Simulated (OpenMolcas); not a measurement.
**S12g/pc-2 (Cholesky decomposition, electric field -0.001 a.u., field axis x) run of SiPH2OF (SMILES F[SiH]1OP1)**

What is the vertical singlet–triplet gap of SiPH2OF at S12g/pc-2 (Cholesky decomposition, electric field -0.001 a.u., field axis x)? 

The results are computed with OpenMolcas 26.06.

4 further runs of the same task are left out: 2 that didn't finish, 2 set aside as unsound or not needed.

## (1) The structure to begin with

The species is SiPH2OF (6 atoms), meant as a singlet with charge 0. SMILES: `F[SiH]1OP1`. Geometry: relaxed at GFN2-xTB.

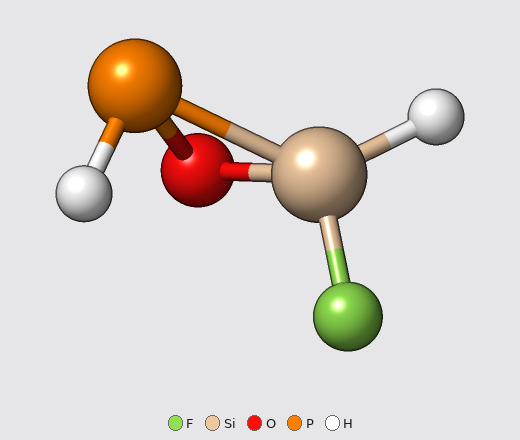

The structure, seen from a chosen angle (fluorine green, silicon light orange, oxygen red, phosphorus orange, hydrogen white).

## (2) A single-point energy at S12g/pc-2 (Cholesky decomposition, electric field -0.001 a.u., field axis x)

Contents of run.inp:

```
* FH2OPSi Kohn-Sham DFT
&gateway
coord
6
bohr
F     -2.66782086    -2.12144434    -0.59806052
Si    -0.10104366    -0.61121302    -1.16261620
O     -0.26828442     2.31232558    -0.19885588
P      2.05318743     1.13389237     1.89252292
H      0.66013803    -1.10431815    -3.71202682
H      0.32382347     0.39073867     3.77903651
basis
pc-2
group
NoSym
&seward
medium
&ffpt
dipole
X 0.001
&scf
ksdft
S12G
prorbitals
1 2
```

The run is started by

```
$ export MOLCAS_MEM=1860
$ pymolcas run.inp > run.log
```

Log:

```text
--- Start Module: gateway ---
[...]
--- Stop Module: gateway /rc=_RC_ALL_IS_WELL_ ---
[...]
      Basis functions          156
[...]
--- Start Module: ffpt ---
[...]
--- Stop Module: ffpt /rc=_RC_ALL_IS_WELL_ ---
--- Start Module: scf ---
[...]
       Convergence after  16 Iterations
[...]
::    Total KS-DFT energy                            -807.2350309460
[...]
      Total spin, S                                     0.0000000000
[...]
      Total electronic charge=   48.000000
      Total            charge=   -0.000000
[...]
      Dipole Moment (debye):
      Origin of the operator (angstrom)=    0.0374    0.0771    0.0641
                   X=  8.4491E-01               Y= -1.1855E+00               Z= -4.7726E-01           Total=  1.5320E+00
      Quadrupole Moment (debye*angstrom):
[...]
--- Stop Module: scf /rc=_RC_ALL_IS_WELL_ ---
[...]
```

Run time: 50 s. Hardware: 1 thread of Arm Neoverse N1, shared host; peak memory 0.26 GiB.

## (3) The triplet at the same level

Contents of run.input:

```
&GATEWAY
  Coord
  6
  bohr
  F     -2.66782086    -2.12144434    -0.59806052
  Si    -0.10104366    -0.61121302    -1.16261620
  O     -0.26828442     2.31232558    -0.19885588
  P      2.05318743     1.13389237     1.89252292
  H      0.66013803    -1.10431815    -3.71202682
  H      0.32382347     0.39073867     3.77903651
  Basis=pc-2
  Group=NoSym

&SEWARD
  Medium

&FFPT
  Dipole
  X 0.001

&SCF
  UHF
  Spin=3
  KSDFT=S12G
  PrOrbitals=1 2
```

The run is started by

```
$ export MOLCAS_MEM=1860
$ pymolcas run.input > run.log
```

Log:

```text
--- Start Module: gateway ---
[...]
--- Stop Module: gateway /rc=_RC_ALL_IS_WELL_ ---
[...]
      Basis functions          156
[...]
--- Start Module: ffpt ---
[...]
--- Stop Module: ffpt /rc=_RC_ALL_IS_WELL_ ---
--- Start Module: scf ---
[...]
       Convergence after  22 Iterations
[...]
::    Total KS-DFT energy                            -807.1126204587
[...]
      Total spin, S                                     1.0026062478
[...]
      Total electronic charge=   48.000000
      Total            charge=   -0.000000
[...]
      Dipole Moment (debye):
      Origin of the operator (angstrom)=    0.0374    0.0771    0.0641
                   X=  7.0446E-01               Y= -7.0145E-01               Z= -2.9196E-01           Total=  1.0361E+00
      Quadrupole Moment (debye*angstrom):
[...]
--- Stop Module: scf /rc=_RC_ALL_IS_WELL_ ---
[...]
```

It took 75 s on 1 thread of Arm Neoverse N1, shared host; peak memory 0.26 GiB.

## (4) Outcome

Level: S12g/pc-2 (Cholesky decomposition, electric field -0.001 a.u., field axis x).

```
                                        quantity          value
                           singlet: total energy  -807.23503 Eh
                          singlet: dipole moment         1.53 D
                          singlet: HOMO–LUMO gap        3.94 eV
                           triplet: total energy  -807.11262 Eh
                          triplet: dipole moment         1.04 D
                                   triplet: ⟨S²⟩          2.008
vertical energy of the triplet above the singlet       3.331 eV
```

**Reading.** At this shape the triplet lies 3.33 eV (77 kcal/mol) above the singlet.
